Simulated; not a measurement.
# Molecular dynamics, with input and output: BNH3SO (charge −1) (part 1 of 2)

BNH3SO, charge −1, computed with RKS revPBE/def2-SVP.

One setting was made poor on purpose. It belongs to a series of runs on one base structure; here: dynamics from the start. Figures and captions count atoms from 1; the log counts them from 0 in places.

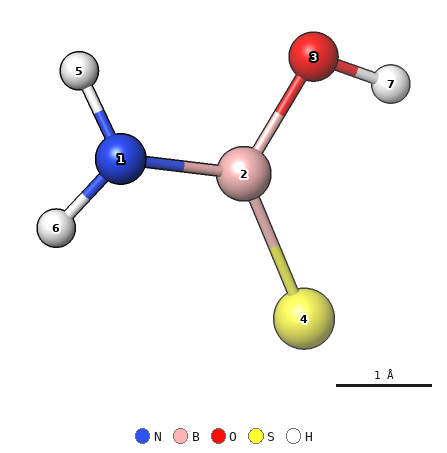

*The structure as given in the input (ball-and-stick view, seen at a tilt; atoms are numbered from 1 in the order of the input).*

Input file
```yaml
crystal:
  periodic: [false, false, false]
  atoms:
    - { symbol: "N", position_ang: [-0.566326, 1.01494, 0.163515] }
    - { symbol: B, position_ang: [-0.029379, -0.357488, 0.040601] }
    - { symbol: O, position_ang: [1.375742, -0.413144, 0.331657] }
    - { symbol: S, position_ang: [-0.979907, -1.811862, -0.385349] }
    - { symbol: H, position_ang: [0.093309, 1.776005, -0.036396] }
    - { symbol: H, position_ang: [-1.441467, 1.160773, -0.343205] }
    - { symbol: H, position_ang: [1.548048, -1.369224, 0.229167] }
total_charge: -1
basis:
  gaussian: { orbitals: def2-SVP }
hamiltonian:
  xc: revpbe
md:
  timestep: 2.0
  n_steps: 40
  ensemble: nvt_langevin
  temperature: 1000.0
  initial_velocities: maxwell_boltzmann
  seed: 869947
  friction: 0.01
scf:
  lower_state_search: "off"
```

Run as:
```bash
dft run input.yaml --threads 1 --pin off --max-ram 2048MiB --backend cpu --events-out ev --progress --plain --runs-dir out
```

What the program printed
```
Engine: dft, aarch64-unknown-linux-gnu
Functional definition: revPBE
  parameter kappa = 1.245
  parameter beta = 0.06672455060314922
  exchange = pbe_x(kappa = kappa, mu = beta*pi^2/3)
  correlation = pbe_c(beta = beta)
these checks for a lower state are left out or cut short: stability, starts, cluster_reference, orbital_swaps, neighbouring_geometries, increment
848 factors; their error is unknown
mean field evaluation 1: about -15088.6261 eV, gradient 3.8e1 eV
mean field evaluation 2: about -15082.8302 eV, gradient 6.4e1 eV
mean field evaluation 4: about -15091.6730 eV, gradient 2.7e0 eV
mean field evaluation 8: about -15091.6891 eV, gradient 1.4e-1 eV
mean field evaluation 16: about -15091.6471 eV, gradient 9.1e-5 eV
mean field -15091.64705610 eV, -554.6077998259 hartree, gradient 3.5e-6 eV, S^2 0.000000; 0 other end points of the search recorded, 0 dependent functions left out
the calculation of the forces begins
reference -15091.64708962 eV, -554.6078010579 hartree; 20, 20 occupied and 55, 55 virtual orbitals, 848 factors
md step     0: t =     0.00 fs  T =   857.1 K  F+E_penalty+E_count = -15091.64705610 eV  E_kin = 0.775560 eV  (17 SCF iters)
these checks for a lower state are left out or cut short: stability, starts, cluster_reference, orbital_swaps, neighbouring_geometries, increment
848 factors; their error is unknown
mean field -15091.54005696 eV, -554.6038676800 hartree, gradient 2.6e-6 eV, S^2 0.000000; 0 other end points of the search recorded, 0 dependent functions left out
[... from here on the field's lines of each further geometry are left out, up to the last ...]
md step     1: t =     2.00 fs  T =   733.7 K  F+E_penalty+E_count = -15091.54005696 eV  E_kin = 0.663839 eV  (19 SCF iters)
md step     2: t =     4.00 fs  T =   627.7 K  F+E_penalty+E_count = -15091.41493201 eV  E_kin = 0.567937 eV  (19 SCF iters)
md step     3: t =     6.00 fs  T =   418.8 K  F+E_penalty+E_count = -15091.29533211 eV  E_kin = 0.378915 eV  (19 SCF iters)
md step     4: t =     8.00 fs  T =   422.9 K  F+E_penalty+E_count = -15091.25894604 eV  E_kin = 0.382623 eV  (19 SCF iters)
md step     5: t =    10.00 fs  T =   459.7 K  F+E_penalty+E_count = -15091.29251927 eV  E_kin = 0.415917 eV  (19 SCF iters)
md step     6: t =    12.00 fs  T =   489.4 K  F+E_penalty+E_count = -15091.25759518 eV  E_kin = 0.442834 eV  (18 SCF iters)
md step     7: t =    14.00 fs  T =   501.8 K  F+E_penalty+E_count = -15091.17671091 eV  E_kin = 0.454042 eV  (19 SCF iters)
md step     8: t =    16.00 fs  T =   406.5 K  F+E_penalty+E_count = -15091.05605035 eV  E_kin = 0.367807 eV  (19 SCF iters)
md step     9: t =    18.00 fs  T =   433.4 K  F+E_penalty+E_count = -15091.04054319 eV  E_kin = 0.392179 eV  (19 SCF iters)
md step    10: t =    20.00 fs  T =   388.6 K  F+E_penalty+E_count = -15091.03475402 eV  E_kin = 0.351615 eV  (20 SCF iters)
md step    11: t =    22.00 fs  T =   508.8 K  F+E_penalty+E_count = -15091.06189063 eV  E_kin = 0.460337 eV  (20 SCF iters)
md step    12: t =    24.00 fs  T =   514.3 K  F+E_penalty+E_count = -15091.03074116 eV  E_kin = 0.465379 eV  (20 SCF iters)
md step    13: t =    26.00 fs  T =   492.3 K  F+E_penalty+E_count = -15090.95237723 eV  E_kin = 0.445469 eV  (19 SCF iters)
md step    14: t =    28.00 fs  T =   480.5 K  F+E_penalty+E_count = -15090.89747059 eV  E_kin = 0.434781 eV  (19 SCF iters)
md step    15: t =    30.00 fs  T =   440.5 K  F+E_penalty+E_count = -15090.92930853 eV  E_kin = 0.398603 eV  (20 SCF iters)
md step    16: t =    32.00 fs  T =   635.6 K  F+E_penalty+E_count = -15091.13188379 eV  E_kin = 0.575063 eV  (19 SCF iters)
md step    17: t =    34.00 fs  T =   832.8 K  F+E_penalty+E_count = -15091.23306539 eV  E_kin = 0.753494 eV  (20 SCF iters)
md step    18: t =    36.00 fs  T =   870.9 K  F+E_penalty+E_count = -15091.24582766 eV  E_kin = 0.787978 eV  (20 SCF iters)
md step    19: t =    38.00 fs  T =   792.4 K  F+E_penalty+E_count = -15091.14185231 eV  E_kin = 0.716938 eV  (20 SCF iters)
md step    20: t =    40.00 fs  T =   860.1 K  F+E_penalty+E_count = -15091.14243252 eV  E_kin = 0.778281 eV  (19 SCF iters)
md step    21: t =    42.00 fs  T =   784.4 K  F+E_penalty+E_count = -15091.15244804 eV  E_kin = 0.709749 eV  (18 SCF iters)
md step    22: t =    44.00 fs  T =   956.6 K  F+E_penalty+E_count = -15091.25686047 eV  E_kin = 0.865593 eV  (19 SCF iters)
md step    23: t =    46.00 fs  T =  1222.0 K  F+E_penalty+E_count = -15091.35454677 eV  E_kin = 1.105732 eV  (19 SCF iters)
md step    24: t =    48.00 fs  T =  1117.0 K  F+E_penalty+E_count = -15091.21223266 eV  E_kin = 1.010717 eV  (19 SCF iters)
md step    25: t =    50.00 fs  T =   965.2 K  F+E_penalty+E_count = -15091.15506024 eV  E_kin = 0.873364 eV  (18 SCF iters)
md step    26: t =    52.00 fs  T =   936.2 K  F+E_penalty+E_count = -15091.24937703 eV  E_kin = 0.847068 eV  (18 SCF iters)
md step    27: t =    54.00 fs  T =   907.6 K  F+E_penalty+E_count = -15091.07890248 eV  E_kin = 0.821216 eV  (19 SCF iters)
md step    28: t =    56.00 fs  T =  1112.5 K  F+E_penalty+E_count = -15091.22892766 eV  E_kin = 1.006651 eV  (20 SCF iters)
md step    29: t =    58.00 fs  T =   710.1 K  F+E_penalty+E_count = -15090.88091032 eV  E_kin = 0.642534 eV  (21 SCF iters)
md step    30: t =    60.00 fs  T =   790.5 K  F+E_penalty+E_count = -15091.04844800 eV  E_kin = 0.715248 eV  (19 SCF iters)
md step    31: t =    62.00 fs  T =   599.7 K  F+E_penalty+E_count = -15090.73442148 eV  E_kin = 0.542608 eV  (20 SCF iters)
md step    32: t =    64.00 fs  T =   897.1 K  F+E_penalty+E_count = -15091.11085496 eV  E_kin = 0.811682 eV  (19 SCF iters)
md step    33: t =    66.00 fs  T =   771.8 K  F+E_penalty+E_count = -15090.96125816 eV  E_kin = 0.698367 eV  (20 SCF iters)
md step    34: t =    68.00 fs  T =   825.8 K  F+E_penalty+E_count = -15091.04117461 eV  E_kin = 0.747191 eV  (20 SCF iters)
md step    35: t =    70.00 fs  T =   814.0 K  F+E_penalty+E_count = -15091.13368082 eV  E_kin = 0.736552 eV  (21 SCF iters)
md step    36: t =    72.00 fs  T =   522.6 K  F+E_penalty+E_count = -15090.81249617 eV  E_kin = 0.472867 eV  (20 SCF iters)
md step    37: t =    74.00 fs  T =   619.4 K  F+E_penalty+E_count = -15090.94419211 eV  E_kin = 0.560459 eV  (20 SCF iters)
md step    38: t =    76.00 fs  T =   608.7 K  F+E_penalty+E_count = -15090.91307804 eV  E_kin = 0.550751 eV  (21 SCF iters)
the calculation of the forces begins
reference -15091.20136739 eV, -554.5914210681 hartree; 20, 20 occupied and 55, 55 virtual orbitals, 848 factors
md step    39: t =    78.00 fs  T =   887.9 K  F+E_penalty+E_count = -15091.20133518 eV  E_kin = 0.803357 eV  (20 SCF iters)
these checks for a lower state are left out or cut short: stability, starts, cluster_reference, orbital_swaps, neighbouring_geometries, increment
848 factors; their error is unknown
mean field -15091.01071976 eV, -554.5844148967 hartree, gradient 1.4e-6 eV, S^2 0.000000; 0 other end points of the search recorded, 0 dependent functions left out
the calculation of the forces begins
reference -15091.01075206 eV, -554.5844160836 hartree; 20, 20 occupied and 55, 55 virtual orbitals, 848 factors
md step    40: t =    80.00 fs  T =   808.4 K  F+E_penalty+E_count = -15091.01071976 eV  E_kin = 0.731453 eV  (20 SCF iters)
```

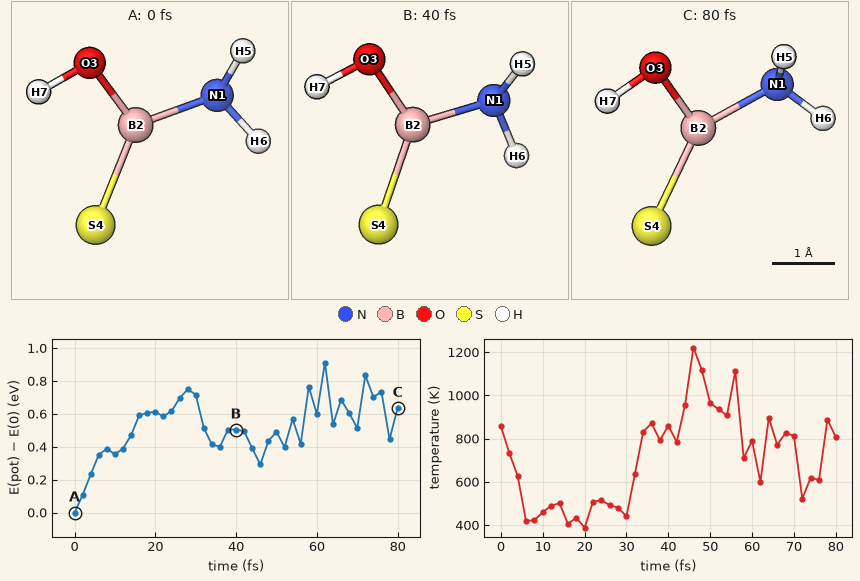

*Frames of the molecular dynamics (ball-and-stick, seen at an oblique angle) above the curves, on which the letters mark them.*

The trajectory kept here has 41 frames over 80 fs. The temperature starts at 857 K, ranges from 389 to 1222 K and averages 844 K over the second half. The potential energy ends 0.636 eV above its first value. After an unweighted best fit of the last frame on the first, the root-mean-square displacement is 0.22 Å.

```
Total energy: -15091.01075206 eV, -554.5844160836 hartree
Atom 0 at    -0.331432     1.381358    -0.560917 Å, force     2.110266    -1.122760     2.638696 eV/Å
Atom 1 at    -0.069438    -0.057732    -0.216927 Å, force    -0.130292     0.915642    -0.201225 eV/Å
Atom 2 at     1.264411     0.008655     0.225763 Å, force     0.923909    -0.111908     0.547366 eV/Å
Atom 3 at    -0.855528    -1.660276    -0.300926 Å, force    -0.482511     0.276110    -0.067841 eV/Å
Atom 4 at     0.567622     1.585027    -0.996754 Å, force     0.259992     0.663278    -0.092417 eV/Å
Atom 5 at    -0.987716     1.524279    -1.219300 Å, force    -3.543207     0.696214    -3.280631 eV/Å
Atom 6 at     1.268919    -0.921153     0.460266 Å, force     0.861843    -1.316577     0.456052 eV/Å
Dipole moment:     0.288248     0.391954    -0.225337 e Å
Checks for a lower state left out: stability, starts, cluster_reference, orbital_swaps, neighbouring_geometries, increment
```

Trajectory as extended XYZ (Å, eV, eV/Å), 41 frames, from step=0 to step=40
```
7
Properties=species:S:1:pos:R:3:forces:R:3 step=0 time_fs=0.0 energy=-15091.64706 temperature=857.1
N    -0.5663    1.0149    0.1635    0.0099   0.0146  -0.0035
B    -0.0294   -0.3575    0.0406    0.0035   0.0017   0.0011
O     1.3757   -0.4131    0.3317   -0.0158   0.0055  -0.0056
S    -0.9799   -1.8119   -0.3853    0.0010  -0.0033   0.0011
H     0.0933    1.7760   -0.0364   -0.0003   0.0023   0.0079
H    -1.4415    1.1608   -0.3432   -0.0035  -0.0104  -0.0020
H     1.5480   -1.3692    0.2292    0.0053  -0.0104   0.0011
7
Properties=species:S:1:pos:R:3:forces:R:3 step=1 time_fs=2.0 energy=-15091.54006 temperature=733.7
N    -0.5753    0.9943    0.1537    0.6184   2.3173  -0.5967
B    -0.0215   -0.3515    0.0265    0.5224  -0.3349   0.0415
O     1.4010   -0.4112    0.3353   -0.6282  -0.8319  -0.0658
S    -0.9869   -1.8074   -0.3790    0.1288   0.0381   0.0641
H     0.0286    1.8507   -0.1060   -0.5963  -1.5513   0.5961
H    -1.4565    1.1594   -0.3372   -0.1731  -0.3427   0.0445
H     1.4846   -1.4031    0.3425    0.1280   0.7053  -0.0838
7
Properties=species:S:1:pos:R:3:forces:R:3 step=2 time_fs=4.0 energy=-15091.41493 temperature=627.7
N    -0.5806    0.9789    0.1424   -0.2298   2.7562  -0.7888
B    -0.0156   -0.3460    0.0117    0.9485  -0.7908   0.1145
O     1.4246   -0.4093    0.3396   -1.1421  -1.6755   0.0716
S    -0.9933   -1.8027   -0.3731    0.2306   0.0488   0.0985
H    -0.0646    1.8590   -0.1548    0.2096  -1.1985   0.6669
H    -1.4727    1.1542   -0.3340   -0.2087  -0.7101   0.1888
H     1.4488   -1.4226    0.4589    0.1919   1.5700  -0.3516
7
Properties=species:S:1:pos:R:3:forces:R:3 step=3 time_fs=6.0 energy=-15091.29533 temperature=418.8
N    -0.5810    0.9738    0.1323   -2.1864   0.7853  -0.3599
B    -0.0074   -0.3400   -0.0016    1.0475  -1.1312   0.2097
O     1.4448   -0.4110    0.3436   -1.5113  -1.1118   0.1118
S    -0.9983   -1.7973   -0.3683    0.3357   0.0901   0.1131
H    -0.1543    1.8119   -0.1790    1.8867   1.3081  -0.0834
H    -1.4956    1.1323   -0.3370    0.1166  -0.9960   0.4846
H     1.4266   -1.3934    0.5661    0.3112   1.0555  -0.4759
7
Properties=species:S:1:pos:R:3:forces:R:3 step=4 time_fs=8.0 energy=-15091.25895 temperature=422.9
N    -0.5826    0.9726    0.1261   -2.1525   0.4374  -0.2948
B     0.0050   -0.3359   -0.0108    0.9846  -1.1427   0.2802
O     1.4631   -0.4144    0.3490   -1.6631   1.4483  -0.6255
S    -1.0029   -1.7902   -0.3624    0.4243   0.1508   0.1204
H    -0.1691    1.8091   -0.1997    1.7763   1.4588  -0.2022
H    -1.5122    1.0785   -0.3289    0.2439  -0.7955   0.4759
H     1.4066   -1.3159    0.6435    0.3866  -1.5571   0.2458
7
Properties=species:S:1:pos:R:3:forces:R:3 step=5 time_fs=10.0 energy=-15091.29252 temperature=459.7
N    -0.5888    0.9728    0.1222   -0.1855   2.1345  -0.8044
B     0.0175   -0.3329   -0.0196    1.0625  -1.0041   0.4542
O     1.4796   -0.4129    0.3574   -1.7169   1.9067  -0.9797
S    -1.0068   -1.7804   -0.3554    0.4479   0.1591   0.1073
H    -0.1250    1.8582   -0.2249    0.0144  -0.9760   0.5557
H    -1.5248    0.9919   -0.3020    0.0376  -0.2072   0.1287
H     1.4001   -1.2805    0.7137    0.3401  -2.0130   0.5383
7
Properties=species:S:1:pos:R:3:forces:R:3 step=6 time_fs=12.0 energy=-15091.25759 temperature=489.4
N    -0.5950    0.9795    0.1155    0.5804   1.7406  -0.7884
B     0.0310   -0.3293   -0.0289    1.0530  -0.8541   0.7807
O     1.4907   -0.4076    0.3662   -1.8347  -0.9273   0.2252
S    -1.0111   -1.7681   -0.3491    0.4444   0.1167   0.0693
H    -0.0874    1.8683   -0.2269   -0.8294  -1.4462   0.5695
H    -1.5423    0.8893   -0.2792    0.2025   0.4021  -0.0500
H     1.4112   -1.3139    0.7996    0.3838   0.9682  -0.8064
7
Properties=species:S:1:pos:R:3:forces:R:3 step=7 time_fs=14.0 energy=-15091.17671 temperature=501.8
N    -0.5968    0.9929    0.1046   -0.0137  -0.8673  -0.1214
B     0.0486   -0.3270   -0.0374    0.7362  -0.5816   1.0818
O     1.4983   -0.4038    0.3726   -1.6505  -1.4905   0.6203
S    -1.0159   -1.7546   -0.3438    0.4795   0.0769   0.0255
H    -0.0863    1.8161   -0.2188   -0.2461   0.3353  -0.2037
H    -1.5455    0.7907   -0.2658    0.4137   0.9030  -0.1161
H     1.4355   -1.3032    0.8678    0.2809   1.6242  -1.2865
7
Properties=species:S:1:pos:R:3:forces:R:3 step=8 time_fs=16.0 energy=-15091.05605 temperature=406.5
N    -0.5954    1.0053    0.0924   -0.6212  -3.5432   0.9748
B     0.0703   -0.3259   -0.0444    0.3091  -0.2925   1.2361
O     1.5035   -0.4035    0.3776   -1.3227   0.5761  -0.5116
S    -1.0192   -1.7415   -0.3390    0.5528   0.0669  -0.0021
H    -0.1083    1.7727   -0.2397    0.9338   2.5585  -1.2078
H    -1.5229    0.7204   -0.2556    0.0004   1.0766  -0.3338
H     1.4681   -1.2222    0.8953    0.1478  -0.4424  -0.1555
7
Properties=species:S:1:pos:R:3:forces:R:3 step=9 time_fs=18.0 energy=-15091.04054 temperature=433.4
N    -0.5944    1.0092    0.0826    2.0005  -0.7456   0.1846
B     0.0927   -0.3291   -0.0484   -0.0181  -0.0209   1.2324
O     1.5055   -0.4041    0.3804   -1.0223   2.2549  -1.6564
S    -1.0209   -1.7285   -0.3352    0.5854   0.0231  -0.0056
H    -0.1041    1.8385   -0.3094   -0.7126  -0.2962  -0.0402
H    -1.4911    0.6896   -0.2590   -0.9268   0.8793  -0.7253
H     1.5105   -1.1602    0.9263    0.0939  -2.0945   1.0105
7
Properties=species:S:1:pos:R:3:forces:R:3 step=10 time_fs=20.0 energy=-15091.03475 temperature=388.6
N    -0.5860    1.0132    0.0720    2.0202   0.2619  -0.5596
B     0.1134   -0.3376   -0.0506   -0.4281   0.2533   1.1671
O     1.5049   -0.4005    0.3787   -0.4143  -0.3360   0.3785
S    -1.0230   -1.7149   -0.3318    0.5653  -0.1068  -0.0119
H    -0.1363    1.8904   -0.3766   -1.0237  -1.4994   0.5621
H    -1.4844    0.6835   -0.2859   -0.5543   0.8668  -0.5360
H     1.5577   -1.1825    0.9923   -0.1651   0.5602  -1.0002
7
Properties=species:S:1:pos:R:3:forces:R:3 step=11 time_fs=22.0 energy=-15091.06189 temperature=508.8
N    -0.5704    1.0187    0.0589    0.0108  -0.7042  -0.8670
B     0.1306   -0.3457   -0.0527   -0.8506   0.5012   1.0542
O     1.5057   -0.3966    0.3798    0.0685  -0.7742   0.8329
S    -1.0258   -1.6996   -0.3264    0.5551  -0.3093  -0.0359
H    -0.2077    1.8758   -0.4260   -0.1676  -0.6464   0.2453
H    -1.5031    0.7019   -0.3271    0.7679   0.9156   0.1837
H     1.6083   -1.1807    1.0088   -0.3841   1.0171  -1.4133
7
Properties=species:S:1:pos:R:3:forces:R:3 step=12 time_fs=24.0 energy=-15091.03074 temperature=514.3
N    -0.5564    1.0213    0.0412   -1.1921  -2.2047  -0.0399
B     0.1424   -0.3504   -0.0547   -1.0985   0.6778   0.9431
O     1.5074   -0.3920    0.3838   -0.0929   1.2470  -0.7265
S    -1.0284   -1.6834   -0.3198    0.5457  -0.5495  -0.0659
H    -0.2864    1.8287   -0.4686    1.0689   1.4169  -0.8214
H    -1.4997    0.7515   -0.3611    0.8985   0.4207   0.5361
H     1.6567   -1.1258    0.9737   -0.1296  -1.0081   0.1744
7
Properties=species:S:1:pos:R:3:forces:R:3 step=13 time_fs=26.0 energy=-15090.95238 temperature=492.3
N    -0.5472    1.0188    0.0194    0.2517  -0.8868   0.2498
B     0.1468   -0.3507   -0.0558   -1.0842   0.6632   0.8356
O     1.5068   -0.3824    0.3858   -0.2979   2.2217  -1.3990
S    -1.0301   -1.6687   -0.3155    0.4902  -0.7454  -0.0745
H    -0.3289    1.8221   -0.5361    1.4410   1.2213  -0.5575
H    -1.4529    0.8212   -0.3859   -0.8792  -0.5286   0.0990
H     1.7039   -1.1040    0.9436    0.0783  -1.9453   0.8465
```

The revPBE/def2-SVP dynamics run behind this (7 atoms in its input) needed 46 s of wall time on one thread of Arm Neoverse V1, with a peak memory of 0.093 GiB. The host was shared, and the program was a development build.
